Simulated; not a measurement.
# B2NH5: trial inputs and their diagnosis

3 inputs were typed for B2NH5. Each is run as it stands; the log then has to tell whether the result can be used.

Method: the settings change from run to run; program: unnamed code, Gaussian basis.

### 1 The relaxed structure

The structure was relaxed beforehand with PBE0-D4 in a triple-zeta def2 set.

SMILES `BBN`, 8 atoms, charge 0, spin multiplicity 1.

Atoms are counted from 1 here; the program's logs count them from 0.

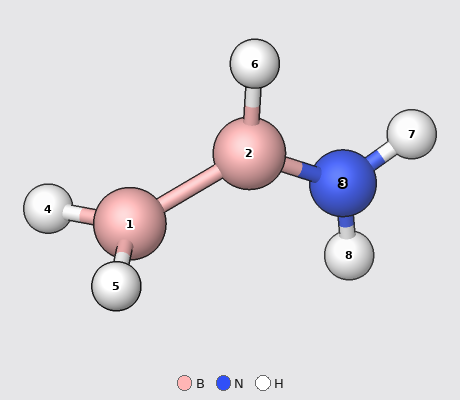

The geometry (boron pink, nitrogen blue, hydrogen white); atoms are numbered from 1 in the order of the file.

### 2 Try 1

The input, in.yaml:

```yaml
crystal:
  periodic: [false, false, false]
  atoms:
    - {symbol: B, position_ang: [-0.976598, 0.621552, -0.787242]}
    - {symbol: B, position_ang: [0.368185, 0.270682, 0.127282]}
    - {symbol: N, position_ang: [0.742642, -0.937158, 0.706065]}
    - {symbol: H, position_ang: [-0.968130, 0.562038, -1.986741]}
    - {symbol: H, position_ang: [-1.985868, 1.054416, -0.301026]}
    - {symbol: H, position_ang: [1.118642, 1.203067, 0.308266]}
    - {symbol: H, position_ang: [1.584201, -1.045497, 1.245921]}
    - {symbol: H, position_ang: [0.209127, -1.786200, 0.631775]}
basis:
  gaussian: {orbitals: cc-pVTZ-DK, fitting: {mean_field: def2-universal-jkfit}, final_grid: {core_spheres: 5, valence_spheres: 4, degree: 11}}
total_charge: 1
magnetization: {spin_polarized: true, initial_magnetization: 2}
hamiltonian: {xc: {name: PBE0}}
output: {forces: true}
```

Launch:

```console
$ dft run in.yaml --threads 2 --pin off --events-out ev --progress --plain --max-ram 4352MiB
```

What it wrote:

```text
Error: a molecule whose nuclei and cores have a total charge of 22 cannot have a net charge of 1 together with 2 unpaired electrons
```

It took 0.05 s on 2 threads of Arm Neoverse V1, shared host.

What is wrong: Refused before any calculation. The number of unpaired electrons doesn't fit the electron count. Fix: make charge and initial_magnetization agree: an even electron count takes an even number of unpaired electrons.

### 3 Try 2

The input, in.yaml:

```yaml
crystal:
  periodic: [false, false, false]
  atoms:
    - {symbol: B, position_ang: [-0.976598, 0.621552, -0.787242]}
    - {symbol: B, position_ang: [0.368185, 0.270682, 0.127282]}
    - {symbol: N, position_ang: [0.742642, -0.937158, 0.706065]}
    - {symbol: H, position_ang: [-0.968130, 0.562038, -1.986741]}
    - {symbol: H, position_ang: [-1.985868, 1.054416, -0.301026]}
    - {symbol: H, position_ang: [1.118642, 1.203067, 0.308266]}
    - {symbol: H, position_ang: [1.584201, -1.045497, 1.245921]}
    - {symbol: H, position_ang: [0.209127, -1.786200, 0.631775]}
basis:
  gaussian: {orbitals: def2-TZVPD}
magnetization: {spin_polarized: true, initial_magnetization: 1}
hamiltonian: {xc: {name: LC-wPBE}}
output: {forces: true}
```

Same command.

What it wrote:

```text
Error: a molecule whose nuclei and cores have a total charge of 22 cannot have a net charge of 0 together with 1 unpaired electrons
```

It took 0.05 s on 2 threads of Arm Neoverse V1, shared host.

What is wrong: Refused before any calculation. The number of unpaired electrons doesn't fit the electron count. Cure: make charge and initial_magnetization agree: an even electron count takes an even number of unpaired electrons.

### 4 Try 3

The input, in.yaml:

```yaml
crystal:
  periodic: [false, false, false]
  atoms:
    - {symbol: B, position_ang: [-0.976598, 0.621552, -0.787242]}
    - {symbol: B, position_ang: [0.368185, 0.270682, 0.127282]}
    - {symbol: N, position_ang: [0.742642, -0.937158, 0.706065]}
    - {symbol: H, position_ang: [-0.968130, 0.562038, -1.986741]}
    - {symbol: H, position_ang: [-1.985868, 1.054416, -0.301026]}
    - {symbol: H, position_ang: [1.118642, 1.203067, 0.308266]}
    - {symbol: H, position_ang: [1.584201, -1.045497, 1.245921]}
    - {symbol: H, position_ang: [0.209127, -1.786200, 0.631775]}
basis:
  gaussian: {orbitals: aug-cc-pVTZ, fitting: {mean_field: cc-pVTZ-jkfit}}
magnetization: {spin_polarized: true, initial_magnetization: 1}
hamiltonian: {xc: {name: revPBE0}, dispersion: d3bjatm}
accuracy: high
output: {forces: true}
```

Same command.

What it wrote:

```text
Error: a molecule whose nuclei and cores have a total charge of 22 cannot have a net charge of 0 together with 1 unpaired electrons
```

Run time: 0.05 s. Hardware: 2 threads of Arm Neoverse V1, shared host.

What is wrong: The program refused the input. The number of unpaired electrons doesn't fit the electron count. Fix: make charge and initial_magnetization agree: an even electron count takes an even number of unpaired electrons.

### 5 Summary

| try | level | ended | cause | time |
| --- | --- | --- | --- | --- |
| 1 | PBE0/cc-pVTZ-DK | refused | the number of unpaired electrons doesn't fit the electron count | 0.05 s |
| 2 | LC-wPBE/def2-TZVPD | refused | the number of unpaired electrons doesn't fit the electron count | 0.05 s |
| 3 | revPBE0/aug-cc-pVTZ | refused | the number of unpaired electrons doesn't fit the electron count | 0.05 s |

3 refused. A refusal costs next to no computing time.
